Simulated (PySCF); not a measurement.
**Spin–spin coupling calculation of C$_{4}$H$_{7}$FO$_{2}$**

System: C$_{4}$H$_{7}$FO$_{2}$, SMILES COC(=O)CCF.
Method: B3LYP/6-31G* H:pcJ-1 F:pcJ-1 indirect spin-spin coupling, non-relativistic, gas phase (PySCF 2.14.0).

The geometry comes from this level: GFN2-xTB.

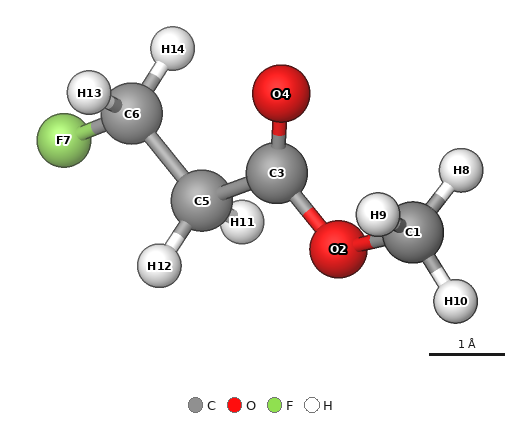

*The structure as given in the input (ball-and-stick view, seen at an oblique angle; atoms are numbered from 1 in the order of the input).*

Bond lengths as drawn: C–C 1.51 to 1.52 Å, C–F 1.37 Å, C–H 1.09 Å and C–O 1.20 to 1.42 Å.

### The input
```
{"job": {"xc": "B3LYP", "basis": {"default": "6-31G*", "H": "pcJ-1", "F": "pcJ-1"}, "nuclei": ["H", "F", "P", "Si", "B"], "kind": "j"}, "charge": 0, "multiplicity": 1}
C     -2.569668    -0.357959    -0.377360
O     -1.244646    -0.671230    -0.791539
C     -0.274498     0.104091    -0.300637
O     -0.465505     1.023816     0.448867
C      1.077671    -0.334718    -0.815245
C      2.182879     0.547932    -0.252883
F      3.398903     0.137593    -0.739075
H     -2.655155    -0.435871     0.708089
H     -2.829799     0.658715    -0.677726
H     -3.217947    -1.080025    -0.866158
H      1.242521    -1.376654    -0.532845
H      1.073202    -0.288020    -1.906315
H      2.050228     1.591585    -0.551893
H      2.231136     0.480272     0.837643
```

The first line tells a small driver script what to run in PySCF; the rest is the geometry in Å.

Machine: 1 CPU thread, shared host.

Command:
```bash
OMP_NUM_THREADS=1 python <driver script> task.json out
```

### Output
```
coarse grid: 11944 points
cycle   1  E = -406.7959897146  dE =  9.773e-01  |g| = 1.011e+00  |ddm| = 3.260e+00
cycle   2  E = -406.3553942687  dE =  4.406e-01  |g| = 1.841e+00  |ddm| = 2.029e+00
cycle   3  E = -406.9627928397  dE = -6.074e-01  |g| = 3.188e-01  |ddm| = 1.506e+00
cycle   4  E = -406.9812329548  dE = -1.844e-02  |g| = 1.039e-01  |ddm| = 2.969e-01
cycle   5  E = -406.9830104490  dE = -1.777e-03  |g| = 2.799e-02  |ddm| = 7.791e-02
cycle   6  E = -406.9831889347  dE = -1.785e-04  |g| = 5.317e-03  |ddm| = 2.578e-02
cycle   7  E = -406.9831946594  dE = -5.725e-06  |g| = 1.348e-03  |ddm| = 4.514e-03
final grid: 116456 points
cycle   8  E = -406.9420356624  dE = -6.320e-05  |g| = 7.360e-03  |ddm| = 2.066e-02
cycle   9  E = -406.9420231243  dE =  1.254e-05  |g| = 1.099e-02  |ddm| = 1.290e-02
cycle  10  E = -406.9420467927  dE = -2.367e-05  |g| = 1.876e-03  |ddm| = 8.229e-03
cycle  11  E = -406.9420474231  dE = -6.304e-07  |g| = 4.750e-04  |ddm| = 1.490e-03
cycle  12  E = -406.9420474566  dE = -3.358e-08  |g| = 2.099e-04  |ddm| = 4.520e-04
cycle  13  E = -406.9420474647  dE = -8.051e-09  |g| = 3.023e-05  |ddm| = 1.549e-04
cycle  14  E = -406.9420474649  dE = -1.778e-10  |g| = 9.656e-06  |ddm| = 2.806e-05
```

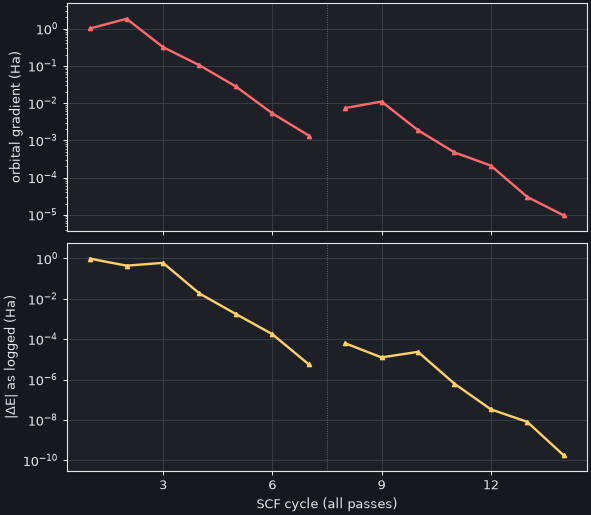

*Convergence of the self-consistent field: orbital gradient and size of the energy change against the SCF cycle. The dotted line marks the change from a coarse to the final integration grid.*

The first 7 cycles use a coarse grid, the final grid takes over at cycle 8, and the field converges after 14 cycles in all.

```
converged SCF energy = -406.9420474649

Indirect spin-spin couplings (Hz)
  i      j    bonds     total        FC       PSO       DSO        SD
  6 F    7 H    6     -0.233    -0.125     0.605    -0.727     0.014
  6 F    8 H    6     -0.233    -0.125     0.604    -0.726     0.013
  6 F    9 H    6      0.168     0.243     0.627    -0.749     0.048
  6 F   10 H    3      6.736     5.636     1.652    -0.144    -0.408
  6 F   11 H    3      7.171     6.073     1.642    -0.127    -0.416
  6 F   12 H    2     53.033    47.585    10.137    -1.226    -3.462
  6 F   13 H    2     53.088    47.621    10.156    -1.226    -3.463
  7 H    8 H    2    -12.987   -12.500     1.858    -2.346         -
  7 H    9 H    2    -11.053   -10.391     2.060    -2.722         -
  7 H   10 H    5      0.370     0.601     0.415    -0.646         -
  7 H   11 H    5      0.186     0.641     0.954    -1.409         -
  7 H   12 H    6     -0.247     0.002     0.523    -0.771         -
  8 H    9 H    2    -11.062   -10.401     2.060    -2.721         -
  8 H   10 H    5      0.183     0.637     0.954    -1.409         -
  8 H   11 H    5      0.373     0.604     0.416    -0.648         -
  8 H   13 H    6     -0.247     0.002     0.525    -0.775         -
  9 H   10 H    5     -0.242     0.020     0.576    -0.838         -
  9 H   11 H    5     -0.243     0.020     0.577    -0.840         -
  9 H   12 H    6     -0.305    -0.002     0.642    -0.945         -
  9 H   13 H    6     -0.304    -0.003     0.641    -0.942         -
 10 H   11 H    2    -18.822   -18.674     1.597    -1.745         -
 10 H   12 H    3     12.652    13.577     1.803    -2.728         -
 10 H   13 H    3      5.292     5.327     0.130    -0.165         -
 11 H   12 H    3      5.153     5.194     0.142    -0.183         -
 11 H   13 H    3     12.600    13.525     1.804    -2.728         -
 12 H   13 H    2    -10.254    -9.716     1.452    -1.991         -
```

### Key numbers

```tsv
quantity	value
outcome	converged
total energy	−406.942047 hartree
HOMO	−7.75 eV
LUMO	0.14 eV
dipole moment	2.53 D
wall time	27 s
peak memory	0.84 GiB
```

Hardware: one thread of Intel Xeon Platinum 8259CL. The machine was shared with other jobs.
